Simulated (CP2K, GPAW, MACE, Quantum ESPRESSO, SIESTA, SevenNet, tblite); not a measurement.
## GPAW runs on random wurtzite alloy of AlN and GaN (72 atoms)

How do the settings of GPAW change the result for random wurtzite alloy of AlN and GaN (72 atoms)? A plane-wave run serves as the yardstick.

Calculated with GPAW 26.7.0; the method is named at each step.

### Step 1. The starting structure

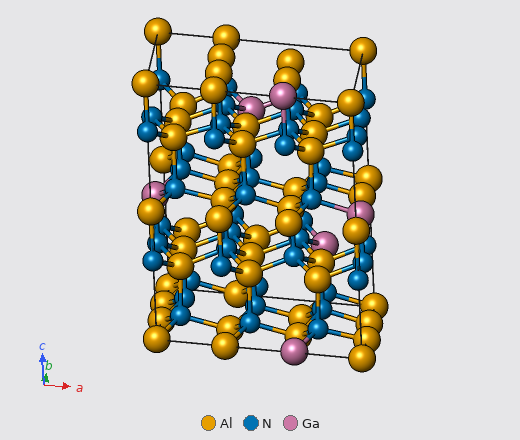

The cell as given, slightly off an axis (aluminium orange, nitrogen blue, gallium pink). Bonds to atoms that aren't drawn are left out. Some periodic images of atoms are drawn too.

The cell holds 72 atoms: 32 Al, 36 N and 4 Ga. Cell: a = 9.362 Å, b = 9.362 Å, c = 10.009 Å, α = 90.0°, β = 90.0°, γ = 120.0°. It derives from AlN (wurtzite), repeated 3×3×2. Wurtzite AlN, 3 x 3 x 2 conventional cells, 4 of 36 Al sites given to Ga at random (x = 0.111), lattice by Vegard's rule (a = 3.121 Å, c = 5.005 Å); not relaxed, displaced by a Gaussian of 0.02 Å. Then every atom was moved at random, 0.03 Å r.m.s. a Cartesian component.

The yardstick, on the same geometry:

- method: Kohn-Sham DFT, PBE, SSSP efficiency 1.3.0 pseudopotentials, plane waves (Quantum ESPRESSO 7.5); sssp-pbe-1.3.0-efficiency, cutoffs 70/560 Ry, Γ point
- r.m.s. force component: 0.9384 eV/Å
- longest force: 3.495 eV/Å
- pressure: 5.472 GPa
- gap (highest filled to lowest empty level): 3.711 eV
- time: 3.2 min on 4 MPI ranks of Arm Neoverse V2, shared host
- CPU time: 13 min

### Step 2. PBE, LCAO dzp, h 0.18 Å

Method: Kohn-Sham DFT, PBE, PAW, atomic orbitals (dzp).

Contents of run.py:

```python
import numpy as np
from ase.io import read
from gpaw import GPAW, FermiDirac

atoms = read("structure.xyz")
atoms.calc = GPAW(
    mode="lcao",
    basis="dzp",
    h=0.18,
    xc="PBE",
    kpts={"size": (1, 1, 1), "gamma": True},
    occupations=FermiDirac(0.05),
    maxiter=200,
    symmetry={"point_group": False},
    txt="gpaw.txt",
)
energy = atoms.get_potential_energy(force_consistent=True)
forces = atoms.get_forces()
print(f"energy {energy:.6f} eV")
print("forces (eV/A)")
for i, (a, f) in enumerate(zip(atoms, forces)):
    print(f"{i:4d} {a.symbol:2s} {f[0]:10.5f} {f[1]:10.5f} {f[2]:10.5f}")
print(f"Fermi level {atoms.calc.get_fermi_level():.4f} eV")
for k in range(len(atoms.calc.get_ibz_k_points())):
    for s in range(atoms.calc.get_number_of_spins()):
        e = atoms.calc.get_eigenvalues(kpt=k, spin=s)
        n = np.searchsorted(e, atoms.calc.get_fermi_level())
        print(f"k {k} spin {s} levels about the Fermi level:", np.round(e[max(n - 6, 0):n], 4).tolist(), "|", np.round(e[n:n + 6], 4).tolist())
```

Contents of structure.xyz:

```xyz
72
Lattice="9.36180 0.00000 0.00000 -4.68090 8.10756 0.00000 0.00000 0.00000 10.00920" Properties=species:S:1:pos:R:3 pbc="T T T"
Al 9.34364 0.03146 0.01481
N -0.02958 1.76534 0.58424
Al 0.01095 1.84317 2.50350
N 9.29870 0.06908 3.06652
Al 9.34883 0.01257 5.01431
N -0.04264 1.79445 5.54460
Al -0.02233 1.81439 7.55524
N 9.34359 0.01938 8.13358
Al -1.58205 2.78689 0.05265
N -1.59104 4.46337 0.58324
Al -1.56183 4.49889 2.48709
N -1.54605 2.70363 3.09935
Ga 7.78738 2.72649 4.97707
N -1.53899 4.49564 5.63088
Al -1.57494 4.50667 7.49369
N 7.80549 2.69463 8.04980
Al 6.22958 5.35156 0.04214
N -3.09932 7.18930 0.59315
Al -3.15656 7.20122 2.52212
N 6.19363 5.41415 3.09294
Al 6.16610 5.33907 5.03303
N -3.10147 7.19432 5.61286
Al -3.06136 7.18743 7.44574
N 6.15955 5.45809 8.05791
Al -1.55832 8.09986 0.01251
N 3.12693 1.78528 0.54961
Al 3.17112 1.80393 2.47978
N 3.09262 0.01046 3.11997
Al -1.55499 8.06929 4.98048
N 3.18095 1.77750 5.56351
Al 3.12492 1.80709 7.54544
N -1.63157 8.09994 8.11376
Al 1.63363 2.64209 0.00711
N 1.59623 4.52767 0.53649
Al 1.52625 4.47813 2.48528
N 1.56890 2.75276 3.14679
Al 1.59787 2.69917 5.01811
N 1.54648 4.57088 5.51877
Al 1.52246 4.53610 7.54714
N 1.59815 2.66398 8.01907
Al -0.02036 5.37556 9.95965
N -0.02186 7.20235 0.61326
Al 0.01437 7.21921 2.48729
N 0.00899 5.44406 3.08674
Al 0.01259 5.40766 5.02482
N -0.04601 7.23365 5.63318
Ga 0.00637 7.24702 7.50860
N -0.00487 5.45363 8.06631
Ga 6.24395 0.04670 0.03153
N 6.21675 1.80807 0.55241
Al 6.29572 1.81626 2.49619
N 1.58870 8.06637 3.12908
Al 6.22195 0.08902 5.05495
N 6.18375 1.79745 5.63198
Al 6.26042 1.77604 7.53773
N 6.25200 0.02416 8.10285
[... 12 atom lines left out ...]
Al 3.17534 5.34467 4.99009
N 3.12450 7.16725 5.52638
Al 3.12268 7.24905 7.49689
N 3.14954 5.41642 8.14999
```

Launch:

```console
OMP_NUM_THREADS=1 python run.py > output.txt
```

Output:

```text
energy -489.493974 eV
forces (eV/A)
   0 Al    0.26000   -1.57755   -0.15690
   1 N     0.48595    1.97452    0.19830
   2 Al    0.41279   -0.48277    0.20166
   3 N     3.00875    0.39792    1.07600
   4 Al    0.06345   -0.40208   -0.39078
   5 N     2.39273   -0.53888    1.57518
   6 Al    0.62850   -0.70263   -1.20734
   7 N     0.39606   -0.09679   -0.64136
   8 Al    0.48949   -3.13264   -1.65776
   9 N     0.57453    1.75432    0.42258
  10 Al    0.02592    0.86272    0.94675
  11 N    -0.19472    0.68323   -2.79328
  12 Ga   -0.64791   -0.73671    1.20894
  13 N    -0.72222    2.15379   -0.23426
  14 Al   -0.56082    0.26238    0.29432
  15 N    -0.42107    0.98741    1.49981
  16 Al   -0.77372    1.64172   -1.07254
  17 N    -0.53866   -0.13916    0.24419
  18 Al    0.01830    0.83820   -0.18035
  19 N     1.05440   -0.49830    0.21124
  20 Al    2.00239    1.46662   -0.33510
  21 N    -0.56199   -0.19957   -1.33380
  22 Al   -1.87531    0.70476    1.12197
  23 N     1.34328   -1.59567    0.88547
[...]
64 Al    0.36765    0.87923    0.33385
  65 N     1.69733   -0.75014   -2.38738
  66 Ga   -0.55973    0.27798    0.78304
  67 N    -0.15019   -3.20824   -0.03935
  68 Al   -1.83529    1.73652   -0.47153
  69 N    -0.34661    0.71772    1.34179
  70 Al    0.51274   -0.81958   -0.37564
  71 N    -1.19551    0.30534   -1.03055
Fermi level 7.7310 eV
k 0 spin 0 levels about the Fermi level: [5.9531, 6.018, 6.0523, 6.3242, 6.3993, 6.5285] | [10.194, 11.3144, 11.3976, 11.6891, 11.7915, 11.8312]
```

gpaw.txt:

```text
Input parameters:
  mode=LCAO(),
  basis={'default': 'dzp'},
  h=0.18,
  kpts=MonkhorstPack(size=(1, 1, 1), gamma=True),
  maxiter=200,
  occupations=Occupations(name='fermi-dirac', width=0.05, fixmagmom=False),
  symmetry=Symmetry(point_group=False),
  xc=XC(name='PBE')
Unit cell  # Å
| periodic |         x |        y |         z |   lengths |     angles |
|----------|-----------|----------|-----------|-----------|------------|
|      yes |  9.361800 | 0.000000 |  0.000000 |  9.361800 |  90.000000 |
|      yes | -4.680900 | 8.107560 |  0.000000 |  9.361803 |  90.000000 |
|      yes |  0.000000 | 0.000000 | 10.009200 | 10.009200 | 119.999990 |
Number of symmetries: 1
Symmetry operations  # r_c * U_cc + t_c -> r_c
|   | kind |            matrix            |
|---|------|------------------------------|
| 0 |  E   |  1, 0, 0,  0, 1, 0,  0, 0, 1 |
BZ-sampling:
  Number of BZ points: 1
  Number of IBZ points: 1
  Monkhorst-Pack size: [1, 1, 1]
  Monkhorst-Pack shift: [0, 0, 0]
[... lines left out ...]
eigensolver:
density mixing:
  MSR1-Mixer
occupation numbers:
  Fermi-Dirac:
    width: 0.0500  # eV
FastPoissonSolver using
    Stencil: 8*3+1=25 point O(h^6) finite-difference Laplacian
xc functional:
  name: PBE with 2 nearest neighbor stencil
interpolation: tri-quintic # 5. degree polynomial
convergence criteria:
- Maximum [total energy] change in last 3 cyles: 0.0005 eV / valence electron
- Maximum integral of absolute [dens]ity change: 0.0001 electrons / valence electron
- Maximum integral of absolute [eigenst]ate change: 4e-08 eV^2 / valence electron
maximum number of iterations: 200
SCF iterations
|iter     |      energy | eigst |  dens |
|---------|-------------|-------|-------|
|iter:   1| -545.890937 |      c|       |
|iter:   2| -531.302936 |      c| -0.60 |
|iter:   3| -489.097393 |      c| -0.65 |
|iter:   4| -489.381304 |      c| -1.29 |
|iter:   5| -489.527953 |      c| -1.58 |
|iter:   6| -489.494183 |      c| -2.47 |
|iter:   7| -489.494031c|      c| -3.35 |
|iter:   8| -489.493983c|      c| -3.70 |
|iter:   9| -489.493974c|      c| -3.98 |
|iter:  10| -489.493974c|      c| -4.52c|
Converged in 10 steps
Energy contributions relative to reference atoms: (reference = -476190.204745)
Energy contributions:
  Kinetic:         808.999181
  Coulomb:        -689.122222
  Zero:             15.991125
  External:          0.000000
  Xc:             -625.362058
  Entropy:          -0.000000
  Spinorbit:         0.000000
  ----------------------------
  Free energy:    -489.493974
  Extrapolated:   -489.493974
dipole moment: (128.983147, -47.514159, -90.749743)  # |e|*Ang
Fermi level: 7.731
Eigenvalues  # (at kpt = [0.000, 0.000, 0.000])
| band index |      eig [eV] | occ [0-2] |
|------------|---------------|-----------|
|          0 |        -9.138 |     2.000 |
|        ... |               |           |
|        136 |         5.873 |     2.000 |
|        137 |         5.889 |     2.000 |
[...]
|        151 |        11.985 |     0.000 |
|        ... |               |           |
|        176 |        13.784 |     0.000 |
Gap: 3.665 eV
Transition (v -> c):
  (s=0, k=0, n=143, [0.00, 0.00, 0.00]) -> (s=0, k=0, n=144, [0.00, 0.00, 0.00])
No difference between direct/indirect transitions
```

Banners, paths, timers and routine set-up lines are dropped from the logs unmarked, and long logs keep their key lines alone; longer cuts are marked.

Numbers from this run, and their distance from the reference:

- r.m.s. force component: 1.082 eV/Å
- r.m.s. difference of force components: 240.2 meV/Å
- longest difference of force vectors: 1233 meV/Å
- force difference over r.m.s. force: 25.6 %
- slope of forces against the reference's: 1.132
- correlation of force components: 0.9818
- gap (highest filled to lowest empty level): 3.666 eV
- gap difference: -0.045 eV

This run lies far from the reference in forces at the same functional. Basis and potentials both differ; the latter hold 288 valence electrons against the reference's 328.

Length of the force difference by element (eV/Å):

```
element  atoms   mean  most
     Al     32  0.064  0.11
     Ga      4   0.39  0.53
      N     36   0.39   1.2
```

Levels nearest the highest filled one (eV from it): -0.58, -0.51, -0.48, -0.20, -0.13, 0.00, 3.67, 4.79, 4.87, 5.16, 5.26, 5.30.

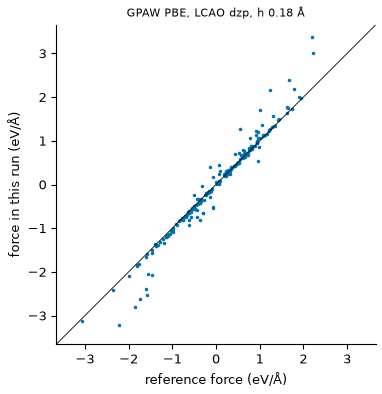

Force components against those of the reference; the line marks equality.

The surroundings of Ga67, one of the 4 Ga atoms, nearest first, numbered as they follow in the input and with coordinates relative to it.

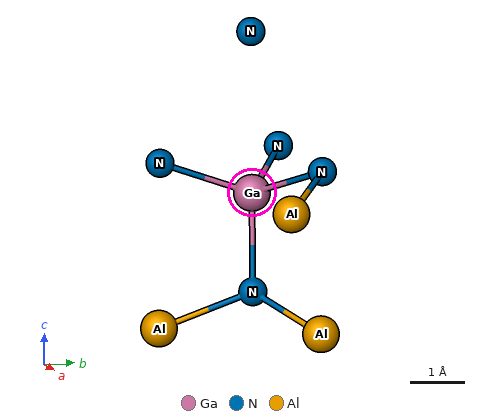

The atoms of the table, within 3.1 Å (arrows a, b, c point along x, y, z); some may hide others; the central atom is ringed.

```
atom      x      y      z  distance (Å)     Fx     Fy  Fz (eV/Å)
Ga67   0.00   0.00   0.00          0.00  -0.56   0.28       0.78
 N68   0.00  -1.76   0.62          1.87  -0.15  -3.21      -0.04
 N66  -0.04   0.03  -1.87          1.87   1.70  -0.75      -2.39
  N4   1.48   0.99   0.57          1.87   3.01   0.40       1.08
 N52  -1.55   0.88   0.64          1.89  -2.07   2.19       0.18
 N70  -0.02  -0.02   3.03          3.03  -0.35   0.72       1.34
 Al1   1.52   0.96  -2.48          3.06   0.26  -1.58      -0.16
Al65  -0.03  -1.77  -2.50          3.06   0.37   0.88       0.33
Al19   3.07   0.02   0.03          3.07   0.02   0.84      -0.18
```

Atoms are counted from 1 here, from 0 in the log.

Forces lie 26 % from the reference's.

### Step 3. PBE, LCAO sz(dzp), h 0.18 Å

Method: Kohn-Sham DFT, PBE, PAW, atomic orbitals (sz(dzp)).

Edit run.py of step 2 so:

```diff
@@ -7,3 +7,3 @@
     mode="lcao",
-    basis="dzp",
+    basis="sz(dzp)",
     h=0.18,
```

structure.xyz is that of step 2.

Output:

```text
energy -446.949318 eV
forces (eV/A)
   0 Al    0.32460   -1.79207   -0.27808
   1 N     0.55949    2.12236    0.37353
   2 Al    0.38039   -0.51339    0.18648
   3 N     2.98874    0.25229    1.20959
   4 Al    0.09061   -0.52120   -0.71445
   5 N     2.31446   -0.42205    1.81313
   6 Al    0.75456   -0.58474   -1.59410
   7 N     0.58309   -0.14631   -0.60753
   8 Al    0.64219   -3.58907   -2.16429
   9 N     0.60933    1.93977    0.63416
  10 Al   -0.00810    1.10817    0.96184
  11 N    -0.12477    0.71885   -2.57200
  12 Ga   -0.74152   -0.77500    1.19739
  13 N    -0.76091    2.06407   -0.28181
  14 Al   -0.58358    0.30886    0.22055
  15 N    -0.44694    1.04000    1.86572
  16 Al   -0.74518    1.90697   -1.49036
  17 N    -0.63455   -0.08326    0.40041
  18 Al    0.08459    0.85094   -0.26959
  19 N     1.09045   -0.51346    0.38700
  20 Al    2.33982    1.60611   -0.66388
  21 N    -0.62442   -0.24657   -1.35277
  22 Al   -2.21077    0.84852    1.37851
  23 N     1.42648   -1.74074    1.10397
[...]
64 Al    0.44877    0.94810    0.33880
  65 N     1.62312   -0.67496   -2.25310
  66 Ga   -0.73728    0.40324    0.86614
  67 N    -0.17320   -3.20939   -0.00610
  68 Al   -2.18720    2.06302   -0.53189
  69 N    -0.36950    0.74294    1.58865
  70 Al    0.43464   -1.21294   -0.39360
  71 N    -1.25379    0.33860   -0.98188
Fermi level 8.6522 eV
k 0 spin 0 levels about the Fermi level: [6.7384, 6.8143, 6.8598, 7.2569, 7.3267, 7.4446] | [10.8819, 13.1221, 13.193, 13.3019, 13.3651, 13.4375]
```

gpaw.txt:

```text
Input parameters:
  mode=LCAO(),
  basis={'default': 'sz(dzp)'},
  h=0.18,
  kpts=MonkhorstPack(size=(1, 1, 1), gamma=True),
  maxiter=200,
  occupations=Occupations(name='fermi-dirac', width=0.05, fixmagmom=False),
  symmetry=Symmetry(point_group=False),
  xc=XC(name='PBE')
Unit cell  # Å
| periodic |         x |        y |         z |   lengths |     angles |
[... lines left out ...]
  Fermi-Dirac:
[... lines left out ...]
convergence criteria:
- Maximum [total energy] change in last 3 cyles: 0.0005 eV / valence electron
[... lines left out ...]
Converged in 9 steps
[... lines left out ...]
  Free energy:    -446.949318
  Extrapolated:   -446.949318
dipole moment: (127.924953, -47.381853, -90.606590)  # |e|*Ang
Fermi level: 8.652
Eigenvalues  # (at kpt = [0.000, 0.000, 0.000])
| band index |      eig [eV] | occ [0-2] |
|------------|---------------|-----------|
|          0 |        -8.853 |     2.000 |
|        ... |               |           |
|        136 |         6.621 |     2.000 |
|        137 |         6.668 |     2.000 |
[...]
|        151 |        13.598 |     0.000 |
|        ... |               |           |
|        176 |        16.061 |     0.000 |
Gap: 3.437 eV
Transition (v -> c):
  (s=0, k=0, n=143, [0.00, 0.00, 0.00]) -> (s=0, k=0, n=144, [0.00, 0.00, 0.00])
No difference between direct/indirect transitions
```

Numbers from this run, and their distance from the reference:

```yaml
r_m_s_force_component: 1.182 eV/Å
r_m_s_difference_of_force_components: 290.1 meV/Å
longest_difference_of_force_vectors: 1305 meV/Å
force_difference_over_r_m_s_force: 30.92 %
slope_of_forces_against_the_reference_s: 1.245
correlation_of_force_components: 0.9888
spacing_of_highest_filled_and_lowest_empty_level: 3.437 eV
gap_difference: -0.2732 eV
```

This is a coarse setting, run to see what it loses.

Against the first run (26 %), the force difference from the reference is 31 %, with 288 basis functions against 936: the smaller basis costs accuracy.

### Step 4. PBE, LCAO dzp, h 0.15 Å

Method: Kohn-Sham DFT, PBE, PAW, atomic orbitals (dzp).

Edit run.py of step 3 so:

```diff
@@ -3,2 +3,3 @@
 from gpaw import GPAW, FermiDirac
+from ase.parallel import parprint as print
 
@@ -7,4 +8,4 @@
     mode="lcao",
-    basis="sz(dzp)",
-    h=0.18,
+    basis="dzp",
+    h=0.15,
     xc="PBE",
```

structure.xyz is that of step 3.

Launch:

```console
OMP_NUM_THREADS=1 mpirun -np 2 gpaw python run.py > output.txt
```

Output:

```text
energy -497.072290 eV
forces (eV/A)
   0 Al    0.24491   -1.56725   -0.15188
   1 N     0.47369    2.00580    0.19742
   2 Al    0.41757   -0.48508    0.20177
   3 N     2.95845    0.34077    1.06374
   4 Al    0.05577   -0.39757   -0.38844
   5 N     2.40040   -0.45510    1.58022
   6 Al    0.63111   -0.70010   -1.20341
   7 N     0.39993   -0.09698   -0.63322
   8 Al    0.49701   -3.12486   -1.65190
   9 N     0.59104    1.70474    0.40819
  10 Al    0.02861    0.86212    0.94036
  11 N    -0.20586    0.73508   -2.73082
[...]
67 N    -0.18814   -3.16281   -0.05396
  68 Al   -1.83597    1.74794   -0.47649
  69 N    -0.30483    0.71683    1.30274
  70 Al    0.49871   -0.81946   -0.37394
  71 N    -1.15341    0.24336   -1.00617
Fermi level 7.7214 eV
k 0 spin 0 levels about the Fermi level: [5.9492, 6.0138, 6.0477, 6.3196, 6.3941, 6.5257] | [10.1958, 11.3128, 11.396, 11.6866, 11.7894, 11.8287]
```

gpaw.txt:

```text
Input parameters:
  mode=LCAO(),
  basis={'default': 'dzp'},
  h=0.15,
  kpts=MonkhorstPack(size=(1, 1, 1), gamma=True),
  maxiter=200,
  occupations=Occupations(name='fermi-dirac', width=0.05, fixmagmom=False),
  symmetry=Symmetry(point_group=False),
  xc=XC(name='PBE')
[... lines left out ...]
  Fermi-Dirac:
[... lines left out ...]
convergence criteria:
- Maximum [total energy] change in last 3 cyles: 0.0005 eV / valence electron
[... lines left out ...]
Converged in 10 steps
[... lines left out ...]
  Free energy:    -497.072290
[... lines left out ...]
dipole moment: (129.352592, -47.734281, -90.208302)  # |e|*Ang
Fermi level: 7.721
Eigenvalues  # (at kpt = [0.000, 0.000, 0.000])
| band index |      eig [eV] | occ [0-2] |
|------------|---------------|-----------|
|          0 |        -9.129 |     2.000 |
|        ... |               |           |
|        136 |         5.869 |     2.000 |
|        137 |         5.886 |     2.000 |
[...]
|        151 |        11.983 |     0.000 |
|        ... |               |           |
|        176 |        13.779 |     0.000 |
Gap: 3.670 eV
Transition (v -> c):
  (s=0, k=0, n=143, [0.00, 0.00, 0.00]) -> (s=0, k=0, n=144, [0.00, 0.00, 0.00])
No difference between direct/indirect transitions
```

Numbers from this run, and their distance from the reference:

| Property | Result |
| --- | --- |
| r.m.s. force component | 1.075 eV/Å |
| r.m.s. difference of force components | 233.9 meV/Å |
| longest difference of force vectors | 1204 meV/Å |
| force difference over r.m.s. force | 24.92 % |
| slope of forces against the reference's | 1.125 |
| correlation of force components | 0.9821 |
| gap (highest filled to lowest empty level) | 3.67 eV |
| gap difference | -0.0404 eV |
| energy less the same-level run's | -105.3 meV/atom |
| r.m.s. force difference from the same-level run | 28.91 meV/Å |

Against the first run (26 %), the force difference from the reference is 25 %: the change moves forces by 29 meV/Å r.m.s., so most of the difference comes from elsewhere.

[end of part 1 of 2]

[Also dropped from logs without a mark: logging warnings of Python, and SIESTA's first energy breakdown and zero terms.]

[Logs are printed without paths, hosts, clocks, repeated set-up lines and the standing remarks that a program may print on its own settings, such as how far it seeks lower states.]

[Hosts, paths, dates, database ids (printed as entryN), source tags and the programs' standing remarks are cut or masked in the printed files.]
